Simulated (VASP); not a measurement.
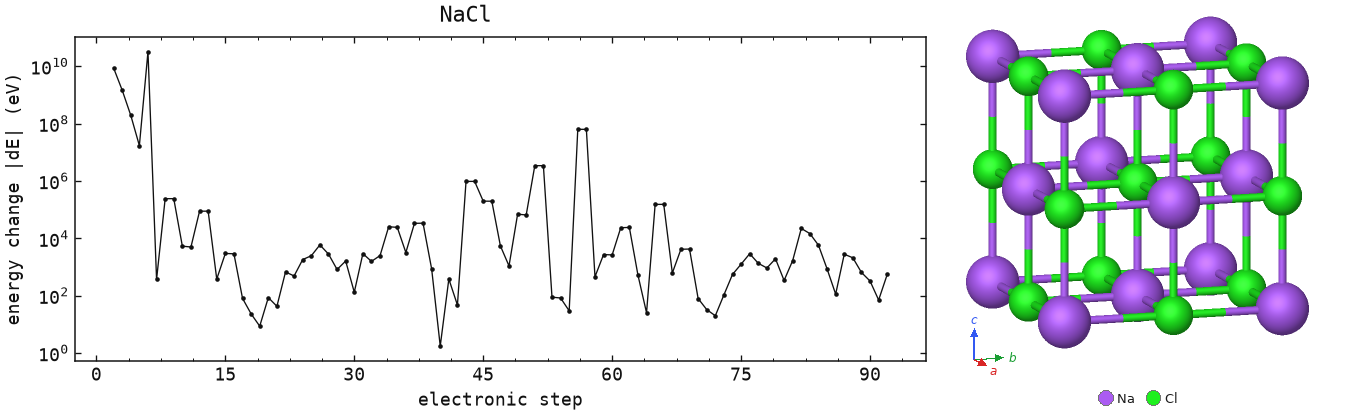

Beside the plot: the structure in its conventional cell.

The plot shows the electronic steps of a calculation: energy change |dE|.

NaCl (2 atoms in the cell), run with VASP.

INCAR
```
ENCUT = 520.000000
SIGMA = 0.010000
EDIFF = 1.00e-07
PREC = Accurate
IBRION = -1
ISIF = 2
ISMEAR = 0
NBANDS = 14
NELM = 120
NSW = 0
LASPH = .TRUE.
LCHARG = .FALSE.
LWAVE = .FALSE.
LREAL = .FALSE.
METAGGA = M06L
```

KPOINTS
```
KPOINTS created by Atomic Simulation Environment
0
Monkhorst-Pack
8 8 8
0 0 0
```

POSCAR
```
Na Cl
 1.0000000000000000
    -0.0000000000000000    2.8026988166785491    2.8026988166785491
     2.8026988166785491    0.0000000000000000    2.8026988166785491
     2.8026988166785491    2.8026988166785491    0.0000000000000000
 Na  Cl
   1   1
Cartesian
  0.0000000000000000 -0.0000000000000000  0.0000000000000000
  2.8026988166785491  2.8026988166785491  2.8026988166785491
```

**How did this run end?**

It was still iterating, at step 92, when the time limit ended it. The energy change wanders between about 70 and 2.2 × 10⁴ over the last 15 steps, with no lasting fall. The jump at step 6 comes where the charge density, held fixed for the first 5 steps, starts to be updated.

**What is the energy change at the start and at the end?**

It starts near 9 × 10⁹ and ends near 600 eV.

Run time: the VASP run behind this (2 atoms in its input) was stopped at its time limit after 15 min of wall time on one MPI rank of Intel Xeon Platinum 8488C. Command: `mpirun -np 1 vasp_std`. The host was shared with other jobs.
